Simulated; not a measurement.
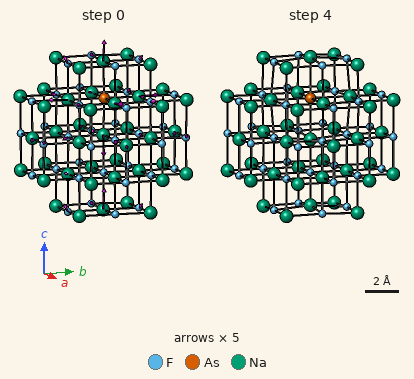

The structure of a defect cell of composition F₃₁AsNa₃₂ before (left) and after (right) a relaxation, at one scale. The purple arrows give the displacements, magnified 5 times.

A ball-and-stick model of the atoms within 5.8 Å of the atom that moves most (axes of the cell of the calculation (origin shifted)), seen slightly off an axis.

Method: DFT, PBEsol, PAW, plane waves. (plane-wave cutoff 420 eV; k-point mesh 1 × 1 × 1; mesh shifted by (0.25, 0.25, 0.25); no spin polarisation; atoms relaxed in a fixed cell; force threshold 0.03 eV/Å; at most 80 steps)

Summarise the run.

The largest move is that of a Na atom, 0.28 Å along −c. By element the largest moves are Na 0.28 Å, F 0.12 Å, As 0.05 Å. The cell stays as it was. Near-neighbour distances that change, for instance: Na–Na 3.226 → 3.638 Å, Na–Na 3.250 → 3.639 Å, Na–Na 3.268 → 3.640 Å, As–Na 2.263 → 2.572 Å. Bond angles that change, for instance: Na–F–Na 89.1° → 100.0°, Na–F–Na 90.4° → 100.0°, F–Na–F 179.5° → 170.0°. Over 3 accepted moves (4 points after the start) the energy falls by 2.487 eV per cell of the calculation. The largest force component goes from 3.3 to 0.02 eV/Å. 1 step only repeated the SCF at the same geometry. The run may lie on a higher electronic state than the lowest, so the end point isn't shown to be the ground-state structure. The run took 9.8 s on 1 × NVIDIA H100 80GB HBM3 with 2 threads of AMD EPYC 7R13 Processor, peak memory 1.5 GiB.
